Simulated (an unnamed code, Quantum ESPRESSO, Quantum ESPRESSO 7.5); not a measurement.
# Screening and band shifts of 2H-MoSSe, 1 layer

Wanted: polarisability and gap of 2H-MoSSe, 1 layer against a perpendicular field.

Program: Quantum ESPRESSO 7.5. Level of theory: plane-wave DFT, LDA, GBRV ultrasoft pseudopotentials (geometry and cross-check by the unnamed code with PAW datasets; geometry under PBE). Results are calculated unless marked as measured.

### 1. Starting point

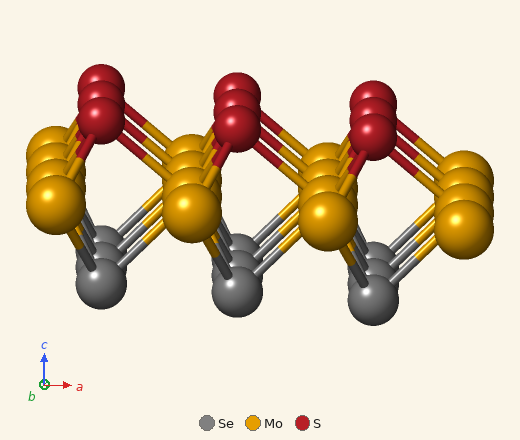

Start, viewed nearly edge on; selenium grey, molybdenum orange, sulfur red. 3×3×1 cells are drawn. Bonds to atoms that aren't drawn are left out. Some periodic images of atoms are drawn too.

The cell holds 3 atoms: 1 Se, 1 Mo and 1 S. Cell: a = 3.250 Å, b = 3.250 Å, c = 20.393 Å, α = 90.0°, β = 90.0°, γ = 120.0°. It derives from MoSSe. Vacuum lies along c.

This sheet is a model structure: its symmetry is held, and its stability is not tested here.

### 2. Geometry from the unnamed code

The geometry comes first, from a plane-wave PAW code, so that the later runs on this slab share one structure.

File input.yaml:

```yaml
crystal:
  lattice:
    - [3.25, 0.0, 0.0]
    - [-1.625, 2.8145825623, 0.0]
    - [0.0, 0.0, 20.3930713782]
  atoms:
    - { symbol: Se, position: [0.3333333333, 0.6666666667, 0.4168082307] }
    - { symbol: Mo, position: [0.0, 0.0, 0.5054866565] }
    - { symbol: S, position: [0.3333333333, 0.6666666667, 0.5831917693] }
kpoints:
  mp_grid: { grid: [12, 12, 1] }
hamiltonian:
  xc: pbe
scf:
  occupations: { method: fermi_dirac, width: 0.05 }
  convergence: { dr2_threshold: 1.0e-08 }
efield:
  axis: 3
  dipole_correction: true
  ramp_position: 0.97
  ramp_width: 0.04
relax:
  f_tol: 0.01
  cell: { fix: [c, alpha, beta] }
output:
  write_potential: true
  write_density: true
  volumetric_format: npy
```

The run is started by

```sh
> dft run input.yaml --threads 4 --pin off --max-ram 8192MiB --backend cpu --events-out ev --progress --plain --runs-dir out
```

Numbers of over 12 decimals in the logs are rounded to 6 here.

Log:

```text
Warning: relax.cell: scf.convergence.dr2_threshold = 1e-8 eV is looser than the 3e-10 eV advised for a relaxation that steers and ends on the stress (1e-10 eV for each atom of the cell: 3). What an SCF threshold leaves in a stress goes as its square root, and in the free energy as the threshold itself, and one threshold admits the most on a small cell: [figures from the program's tests cut] Set scf.convergence.dr2_threshold to 3e-10 eV or tighter. The threshold is an SCF's pass mark: one that does not reach it within its budget of iterations ends unconverged, or closes short of it on a stop that the run arms, and scf.convergence.dr2_threshold's page says what that costs each kind of run
Engine: dft, aarch64-unknown-linux-gnu
Pseudopotentials: kind: paw
Pseudopotential: Se, paw, valence charge 16, recommended cutoff 420 eV (normal), Se.paw
Pseudopotential: Mo, paw, valence charge 14, recommended cutoff 420 eV (normal), Mo.paw
Pseudopotential: S, paw, valence charge 6, recommended cutoff 420 eV (normal), S.paw
Functional definition: PBE
  parameter kappa = 0.804
  parameter beta = 0.066725
  exchange = pbe_x(kappa = kappa, mu = beta*pi^2/3)
  correlation = pbe_c(beta = beta)
Crystal: 3 atoms, lattice volume = 186.543 Å³
Basis set: ecut = 420 eV, 3705 PW (Γ), exchange–correlation on 48×48×288 points (8 copies of the dense FFT grid, shifted against one another)
Bands: 22, of which v1, the nominal top of the filled ones, is band 18 counted from 1 (17 counted from 0)
Symmetry: 6 space group operations
Space group: P3m1 (ITA 156), of the structure as read, at distance tolerance 5.7e-5 Å
k-points: 19 of 144 (time reversal used)
Non-local potential: Se, projectors of the file, l = 0: 2, l = 1: 2, l = 2: 3, l = 3: 1
Non-local potential: Mo, projectors of the file, l = 0: 3, l = 1: 2, l = 2: 2, l = 3: 1
Non-local potential: S, projectors of the file, l = 0: 2, l = 1: 2, l = 2: 2
PAW form: soft (Blöchl's): semilocal exchange-correlation on the pseudo side does not see the compensation charge
PAW one-centre angular grid: Se, 590 points (default); XC on 64 Gauss nodes
PAW one-centre angular grid: Mo, 590 points (default); XC on 64 Gauss nodes
PAW one-centre angular grid: S, 110 points (default); XC on 64 Gauss nodes
Initial density: superposition of atomic densities (neutral atoms: chi_scale 0, normalization atom), corrected by the library's trained network
Initial wavefunctions: pseudopotential atomic-orbital guess
Functional: x = pbe(κ = 0.804, μ = 0.219515), c = pbe(β = 0.066725)
SCF iter   1: F=—  HF=-11329.396886 eV  |F-HF|=—  |Δ(HF+E_count)|=         —  Δρ=4.14e-3  dr2=1.85e-1  ethr=1.77e-3  p=-0.064 e·Å  D=-6.18e-2 V/Å  ΔV_dip=1.26 eV  dr2_dipole=4.72e-2  V_vac-E_F(+/−)=5.46/4.20 eV  ⟨swp⟩=8.7  Hψ=2291  notcnv=0
efield: sawtooth ramp at fractional position 0.9700 (set: `efield.ramp_position`, or a place that a band, a saddle search or an elastic batch's reference lends), width 0.0400; the density the first Hamiltonian is built on has a dipole p = -0.064 e·Å; the dipole correction subtracts the counter field D = -6.18e-2 V/Å, which shifts the + side's vacuum level by +1.26 eV against the − side's; the planar-averaged density in the ramp window peaks in size at 2.1e-5 e/Å³
preconditioner: auto → none  [insulator: Δε(μ)=1.397 eV  Ē_g=7.530 eV  σ=0.050 eV  W_gap=1.00  n_scr=12 (ndim 8)  ℏωp=11.5 eV  f_vac=0.661  D(μ)=0.00/eV (n_scr^D=0)  ε∞_Penn≈3.3]
SCF iter   2: F=—  HF=-11329.910495 eV  |F-HF|=—  |Δ(HF+E_count)|=   5.14e-1  Δρ=1.74e-2  dr2=5.66e0  ethr=5.15e-4  p=0.092 e·Å  D=8.95e-2 V/Å  ΔV_dip=-1.83 eV  dr2_dipole=1.49e0  V_vac-E_F(+/−)=4.16/5.99 eV  ⟨swp⟩=4.4  Hψ=1045  notcnv=0  recentre
SCF iter   3: F=—  HF=-11329.383950 eV  |F-HF|=—  |Δ(HF+E_count)|=   5.27e-1  Δρ=2.08e-3  dr2=5.70e-3  ethr=5.15e-4  p=-0.043 e·Å  D=-4.22e-2 V/Å  ΔV_dip=0.86 eV  dr2_dipole=9.01e-4  V_vac-E_F(+/−)=5.30/4.44 eV  ⟨swp⟩=3.9  Hψ=826  notcnv=0
SCF iter   4: F=—  HF=-11329.388484 eV  |F-HF|=—  |Δ(HF+E_count)|=   4.53e-3  Δρ=8.64e-4  dr2=2.06e-3  ethr=1.58e-5  p=-0.041 e·Å  D=-4.01e-2 V/Å  ΔV_dip=0.82 eV  dr2_dipole=3.61e-5  V_vac-E_F(+/−)=5.24/4.42 eV  ⟨swp⟩=2.6  Hψ=918  notcnv=0
SCF iter   5: F=—  HF=-11329.388136 eV  |F-HF|=—  |Δ(HF+E_count)|=   3.48e-4  Δρ=3.22e-4  dr2=7.43e-4  ethr=5.72e-6  p=-0.040 e·Å  D=-3.87e-2 V/Å  ΔV_dip=0.79 eV  dr2_dipole=1.83e-5  V_vac-E_F(+/−)=5.22/4.43 eV  ⟨swp⟩=2.0  Hψ=544  notcnv=0
SCF iter   6: F=—  HF=-11329.388077 eV  |F-HF|=—  |Δ(HF+E_count)|=   5.91e-5  Δρ=3.21e-4  dr2=2.80e-4  ethr=2.06e-6  p=-0.041 e·Å  D=-3.95e-2 V/Å  ΔV_dip=0.80 eV  dr2_dipole=1.21e-6  V_vac-E_F(+/−)=5.25/4.45 eV  ⟨swp⟩=2.0  Hψ=521  notcnv=0
SCF iter   7: F=—  HF=-11329.388021 eV  |F-HF|=—  |Δ(HF+E_count)|=   5.60e-5  Δρ=8.44e-5  dr2=6.51e-6  ethr=7.78e-7  p=-0.040 e·Å  D=-3.92e-2 V/Å  ΔV_dip=0.80 eV  dr2_dipole=1.79e-9  V_vac-E_F(+/−)=5.25/4.45 eV  ⟨swp⟩=2.0  Hψ=543  notcnv=0
SCF iter   8: F=—  HF=-11329.388028 eV  |F-HF|=—  |Δ(HF+E_count)|=   6.69e-6  Δρ=2.07e-5  dr2=3.59e-7  ethr=1.81e-8  p=-0.040 e·Å  D=-3.92e-2 V/Å  ΔV_dip=0.80 eV  dr2_dipole=2.76e-9  V_vac-E_F(+/−)=5.25/4.45 eV  ⟨swp⟩=2.0  Hψ=741  notcnv=0
SCF iter   9: F=—  HF=-11329.388028 eV  |F-HF|=—  |Δ(HF+E_count)|=   1.48e-7  Δρ=5.27e-6  dr2=4.75e-8  ethr=9.98e-10  p=-0.040 e·Å  D=-3.92e-2 V/Å  ΔV_dip=0.80 eV  dr2_dipole=1.91e-9  V_vac-E_F(+/−)=5.25/4.46 eV  ⟨swp⟩=2.0  Hψ=747  notcnv=0
SCF iter  10: F=-11329.388028 eV  HF=-11329.388028 eV  |F-HF|=5.06e-9  |Δ(HF+E_count)|=   1.39e-8  Δρ=1.16e-6  dr2=2.07e-9  ethr=2.78e-11  p=-0.040 e·Å  D=-3.92e-2 V/Å  ΔV_dip=0.80 eV  dr2_dipole=1.26e-10  V_vac-E_F(+/−)=5.25/4.46 eV  ⟨swp⟩=9.8  Hψ=2823  notcnv=0
SCF 1 converged in 10 iterations: F = -11329.388028 eV  dr2 = 2.07e-9
  greatest PAW one-centre occupation: 1.000 electrons in one spin orbital (limit 2), on the Se atom at site 0 (counted from 0), in its partial waves of l = 2
relax step   1: F+E_penalty+E_count = -11329.38802775 eV  Δ(F+E_penalty+E_count) = +0.000e0 eV  max|allowed force component| = 1.422e0 eV/Å  Δτ_max = 0.0000 Å  P = -1.928 GPa  Ω = 186.543 Å³  fix = [c, alpha, beta]  reactions: c -3.557 GPa  (10 SCF iters, accepted)
Crystal: 3 atoms, lattice volume = 189.714 Å³
Basis set: ecut = 420 eV, 3789 PW (Γ), exchange–correlation on 48×48×288 points (8 copies of the dense FFT grid, shifted against one another)
Initial density: handed on by an earlier stage of this run
Initial wavefunctions: those handed on with the density
[...]
SCF iter   8: F=—  HF=-11329.491908 eV  |F-HF|=—  |Δ(HF+E_count)|=   1.58e-5  Δρ=1.08e-5  dr2=1.22e-7  ethr=8.78e-9  p=-0.039 e·Å  D=-3.76e-2 V/Å  ΔV_dip=0.77 eV  dr2_dipole=5.17e-9  V_vac-E_F(+/−)=5.22/4.45 eV  ⟨swp⟩=2.0  Hψ=583  notcnv=0
SCF iter   9: F=—  HF=-11329.491908 eV  |F-HF|=—  |Δ(HF+E_count)|=   1.28e-8  Δρ=3.89e-6  dr2=1.04e-8  ethr=3.39e-10  p=-0.039 e·Å  D=-3.77e-2 V/Å  ΔV_dip=0.77 eV  dr2_dipole=1.57e-10  V_vac-E_F(+/−)=5.22/4.45 eV  ⟨swp⟩=3.3  Hψ=926  notcnv=0
SCF iter  10: F=-11329.491908 eV  HF=-11329.491908 eV  |F-HF|=2.16e-10  |Δ(HF+E_count)|=  5.49e-10  Δρ=6.57e-7  dr2=5.35e-10  ethr=2.78e-11  p=-0.039 e·Å  D=-3.77e-2 V/Å  ΔV_dip=0.77 eV  dr2_dipole=5.99e-12  V_vac-E_F(+/−)=5.22/4.45 eV  ⟨swp⟩=9.0  Hψ=2671  notcnv=0
SCF 3 converged in 10 iterations: F = -11329.491908 eV  dr2 = 5.35e-10
relax step   3: F+E_penalty+E_count = -11329.49190792 eV  Δ(F+E_penalty+E_count) = -1.039e-1 eV  max|allowed force component| = 2.307e-1 eV/Å  Δτ_max = 0.0764 Å  P = -0.331 GPa  Ω = 186.871 Å³  energy of the carried Pulay correction = -1.168e-5 eV  fix = [c, alpha, beta]  reactions: c -0.548 GPa  (10 SCF iters, accepted)
[...]
relax step   4: F+E_penalty+E_count = -11329.49428048 eV  Δ(F+E_penalty+E_count) = -2.373e-3 eV  max|allowed force component| = 3.862e-2 eV/Å  Δτ_max = 0.0139 Å  P = +0.046 GPa  Ω = 186.644 Å³  energy of the carried Pulay correction = -3.602e-6 eV  fix = [c, alpha, beta]  reactions: c +0.072 GPa  (8 SCF iters, accepted)
[...]
relax step   5: F+E_penalty+E_count = -11329.49433130 eV  Δ(F+E_penalty+E_count) = -5.082e-5 eV  max|allowed force component| = 1.894e-3 eV/Å  Δτ_max = 0.0017 Å  P = -0.003 GPa  Ω = 186.694 Å³  energy of the carried Pulay correction = -5.387e-6 eV  fix = [c, alpha, beta]  reactions: c -0.003 GPa  (6 SCF iters, accepted)
Initial wavefunctions: pseudopotential atomic-orbital guess (no wavefunctions were taken with the density)
iter 1 solved again at ethr=1.84e-7 eV; its pass at ethr=3.10e-3 eV (dr2=6.61e-5 eV) is discarded
SCF iter   1: F=—  HF=-11329.493730 eV  |F-HF|=—  |Δ(HF+E_count)|=         —  Δρ=5.81e-5  dr2=1.39e-7  ethr=1.84e-7  p=-0.038 e·Å  D=-3.73e-2 V/Å  ΔV_dip=0.76 eV  dr2_dipole=7.56e-12  V_vac-E_F(+/−)=5.22/4.46 eV  ⟨swp⟩=4.4  Hψ=3827  notcnv=0
efield: sawtooth ramp at fractional position 0.9700 (set: `efield.ramp_position`, or a place that a band, a saddle search or an elastic batch's reference lends), width 0.0400; the density the first Hamiltonian is built on has a dipole p = -0.038 e·Å; the dipole correction subtracts the counter field D = -3.73e-2 V/Å, which shifts the + side's vacuum level by +0.76 eV against the − side's; the planar-averaged density in the ramp window peaks in size at 8.9e-6 e/Å³
SCF iter   2: F=—  HF=-11329.494091 eV  |F-HF|=—  |Δ(HF+E_count)|=   3.60e-4  Δρ=2.90e-5  dr2=4.23e-8  ethr=3.85e-10  p=-0.038 e·Å  D=-3.73e-2 V/Å  ΔV_dip=0.76 eV  dr2_dipole=3.73e-10  V_vac-E_F(+/−)=5.22/4.46 eV  ⟨swp⟩=3.1  Hψ=865  notcnv=0
SCF iter   3: F=—  HF=-11329.494326 eV  |F-HF|=—  |Δ(HF+E_count)|=   2.35e-4  Δρ=9.81e-6  dr2=7.05e-7  ethr=1.18e-10  p=-0.038 e·Å  D=-3.73e-2 V/Å  ΔV_dip=0.76 eV  dr2_dipole=7.97e-8  V_vac-E_F(+/−)=5.22/4.46 eV  ⟨swp⟩=3.4  Hψ=788  notcnv=0  recentre
SCF iter   4: F=—  HF=-11329.494334 eV  |F-HF|=—  |Δ(HF+E_count)|=   7.69e-6  Δρ=1.93e-6  dr2=3.06e-8  ethr=1.18e-10  p=-0.038 e·Å  D=-3.73e-2 V/Å  ΔV_dip=0.76 eV  dr2_dipole=7.46e-9  V_vac-E_F(+/−)=5.22/4.46 eV  ⟨swp⟩=2.9  Hψ=667  notcnv=0
SCF iter   5: F=-11329.494337 eV  HF=-11329.494334 eV  |F-HF|=2.87e-6  |Δ(HF+E_count)|=   5.20e-7  Δρ=1.28e-6  dr2=3.71e-9  ethr=2.78e-11  p=-0.038 e·Å  D=-3.73e-2 V/Å  ΔV_dip=0.76 eV  dr2_dipole=2.06e-10  V_vac-E_F(+/−)=5.22/4.46 eV  ⟨swp⟩=8.8  Hψ=2867  notcnv=0
SCF 6 converged in 5 iterations: F = -11329.494337 eV  dr2 = 3.71e-9
relax step   6: F+E_penalty+E_count = -11329.49433714 eV  Δ(F+E_penalty+E_count) = -5.833e-6 eV  max|allowed force component| = 1.929e-3 eV/Å  Δτ_max = 0.0000 Å  P = -0.002 GPa  Ω = 186.694 Å³  fix = [c, alpha, beta]  reactions: c -0.002 GPa  stress off target by 2.24e-3 GPa on what of the cell is left free  SCF on the basis re-selected at this cell (its energy is not comparable with the rows above)  (5 SCF iters)
basis re-selected at this cell: Δ(F+E_penalty+E_count) = -5.833e-6 eV, ΔP = +0.000 GPa vs the last step (what re-selecting the basis moved, of the pressure what is left beyond the Pulay correction that the steps carried, after the strain that the cell walked since its last selection, with what the two solves' SCF thresholds leave and, on support functions, any second-order correction that the steps lacked; it is no m [...]
WARN: The input density's exchange-correlation potential varies sharply where the density is thin. Do not read a vacuum level from v_tot or v_xc, or from such a field of the output density. On a cell that repeats whose density bears no net charge and no dipole along the vacuum's axis use v_es (v_loc + v_h of the components); under efield.dipole_correction with no amplitude use v_es + v_field, which holds any external [...]
SCF converged after 5 iterations
Free energy (F): -11329.494337 eV
Harris-Foulkes:  -11329.494334 eV  (|F-HF|=2.87e-6)
Internal energy: -11329.494337 eV  (E = F + TS)
E sigma→0 (E₀):  -11329.494337 eV
Entropy (-TS):   -0.000000 eV (-0.000 meV/atom)
Fermi energy:    0.305502 eV
Dipole field:    D = -0.037323 V/Å  (p = -0.038508 e·Å, saw-weighted, corrected)
Work function:   Φ+ = 5.2245 eV   Φ− = 4.4634 eV
Levels:          The Fermi level and band energies are counted from a zero that moves with the ramp; work functions are not
--- Per-component energies (eV) ---
  E_band       = -911.564459
  E_kinetic    = 666.463217
  E_local      = -29954.457033  (includes V_loc(G=0)·N_el)
  E_nonlocal   = -424.520647
  E_hartree    = 14573.036314
  E_xc         = -385.123270
  E_vxc        = -415.061757  (∫ρ·V_xc dr)
  E_paw        = -5712.751286  (= ΣΔE_a)
  E_vpaw       = 70.198683  (= ΣTr[D̂ρ^β])
  E_aug_tail   = -0.000555  (compensation charges beyond the density's cutoff)
  E_efield     = 0.000719  (sawtooth field / dipole correction)
  E_vefield    = -0.271032  (∫n·V_field dr)
  E_ewald      = 9907.858203
  E_smearing   = -0.000000  (= −TS)
  E_closure    = 0.000000  (closes the sum)
  Σ components = -11329.494337   (vs F -11329.494337, Δ=0.00e0)
--- Forces (eV/Å), atoms counted from 1 ---
  atom   1  Se     0.00000000     0.00000000    -0.00012889
  atom   2  Mo     0.00000000     0.00000000     0.00193109
  atom   3  S      0.00000000     0.00000000    -0.00179665
  max |Σ_I F_I| component: 5.56e-6 eV/Å
--- Stress (GPa, compression-positive) ---
       -0.002237       0.000000      -0.000000
       -0.000000      -0.002237       0.000000
        0.000000       0.000000      -0.002182
  P = ⅓ Tr σ = -0.0022 GPa (-0.022 kbar)
--- Band table (eV; the first three rows and the last of 19) ---
  k-point 0: bands = [... 14 lower, -2.3826, -1.6929, -1.6929, -0.4949, 2.3051, 2.3051, 2.6279, 2.6279]
  k-point 1: bands = [... 14 lower, -2.6079, -1.8258, -1.5963, -0.5319, 2.1228, 2.2552, 2.3942, 2.5648]
  k-point 2: bands = [... 14 lower, -2.7365, -2.0534, -1.6234, -0.7365, 1.6252, 2.0626, 2.1480, 2.8601]
  k-point 18: bands = [... 14 lower, -3.9434, -3.3672, -2.5845, -0.5067, 1.0597, 2.3422, 2.8022, 4.0905]
--- Relaxed structure (5 steps of the walk, 4 accepted, 1 SCFs on fresh bases) ---
  F+E_penalty+E_count = -11329.49433714 eV   max|allowed force component| = 1.929e-3 eV/Å   (the final SCF, on the basis selected at the relaxed cell)
  cell:  # Å, volume = 186.6944 Å³
    - [3.251315, 0, 0]
    - [-1.625657, 2.815721, 0]
    - [0, 0, 20.3930713782]
  atoms:
    - { symbol: Se, position: [0.333333, 0.666667, 0.421149] }
    - { symbol: Mo, position: [3.648591461061611e-19, -3.700743415524894e-17, 0.504701] }
    - { symbol: S, position: [0.333333, 0.666667, 0.579636] }
```

Run time: 11 s. Hardware: 4 threads of Arm Neoverse V2, shared host; peak memory 0.46 GiB; 39 s of CPU time.

The steps of the relaxation:

```
step  energy less that of the first step (eV)  largest force component (eV/Å)  pressure (GPa)  volume (Å³)
   1                                   0.0000                          1.4222           -1.93       186.54
   2                                   0.0586                          2.3239            2.06       189.71
   3                                  -0.1039                          0.2307           -0.33       186.87
   4                                  -0.1063                          0.0386            0.05       186.64
   5                                  -0.1063                          0.0019            0.00       186.69
  6*                                  -0.1063                          0.0019            0.00       186.69
```

Relaxation steps marked * repeat the geometry before them on a plane-wave basis chosen anew for their cell, so energy and pressure can jump there. Relaxation step 2 was tried and not accepted.

Forces are held to the 6 operations that the run works with; a distortion that breaks them can't arise in this run.

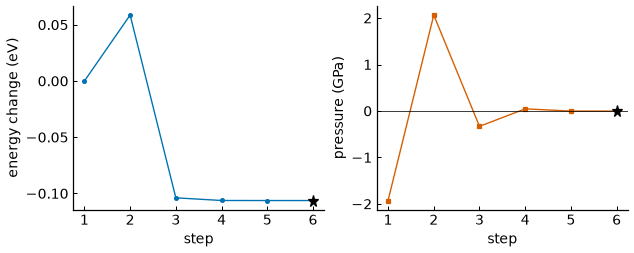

Energy and pressure along the relaxation. Stars mark steps on a basis chosen anew.

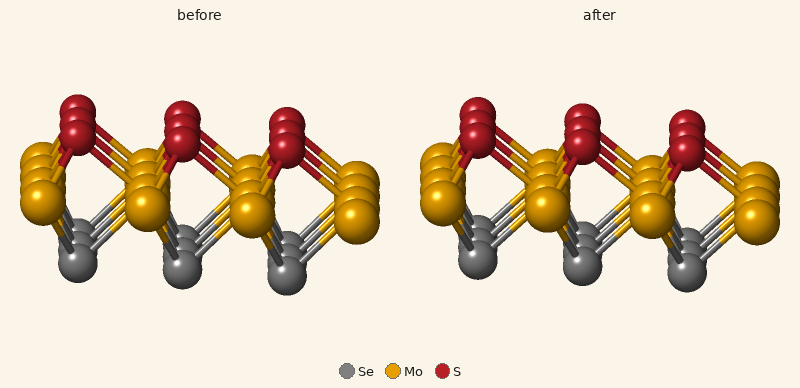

Before and after, at one scale. Bonds to atoms that aren't drawn are left out.

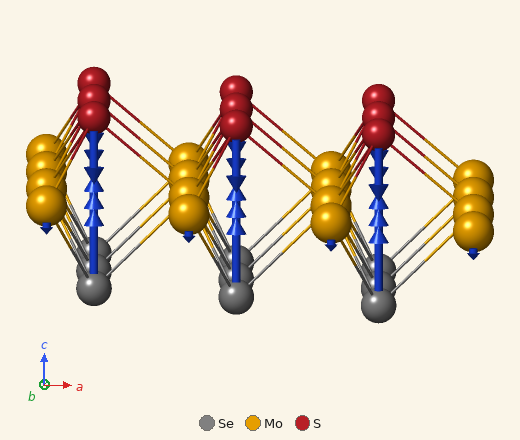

Displacements in the relaxation, exaggerated, measured against the changing cell; the longest in the cell stands for 0.09 Å. Bonds to atoms that aren't drawn are left out. 3×3×1 cells are drawn. Some periodic images of atoms are drawn too.

```
cell as run  before  after  change
      a (Å)   3.250  3.251  +0.0 %
      b (Å)   3.250  3.251  +0.0 %
```

The atoms that moved most (Å, along periodic axes as changes of fractional coordinates times the final cell, across vacuum about the mean position):

```
atom     dx     dy      dz  length
 Se1  0.000  0.000   0.089   0.089
  S3  0.000  0.000  -0.073   0.073
 Mo2  0.000  0.000  -0.016   0.016
```

The relaxed structure:

```xyz
3
Lattice="3.2513 0.0000 0.0000 -1.6257 2.8157 0.0000 0.0000 0.0000 20.3931" Properties=species:S:1:pos:R:3
Se    0.0000    1.8771    8.5885
Mo    0.0000    0.0000   10.2924
S     0.0000    1.8771   11.8206
```

This step gave:

- free energy: -11329.4943 eV
- Fermi energy: 0.3055 eV
- gap by band count: 1.555 eV
- symmetry operations: 6
- dipole along the normal: -0.03851 e·Å
- vacuum level at the upper face over a Fermi level inside the gap: 5.225 eV
- vacuum level at the lower face over a Fermi level inside the gap: 4.463 eV

(Part 1 of 6 ends here.)

[Logs are printed without paths, hosts, clocks, repeated set-up lines and the standing remarks that a program may print on its own settings, such as how far it seeks lower states.]

[Hosts, paths, dates, database ids (printed as entryN), source tags and the programs' standing remarks are cut or masked in the printed files.]

[Maps of the electrostatic potential energy from the unnamed code leave out the sawtooth potential of an applied field or a dipole correction, so their vacuum need not be flat; planar profiles and work functions include it.]
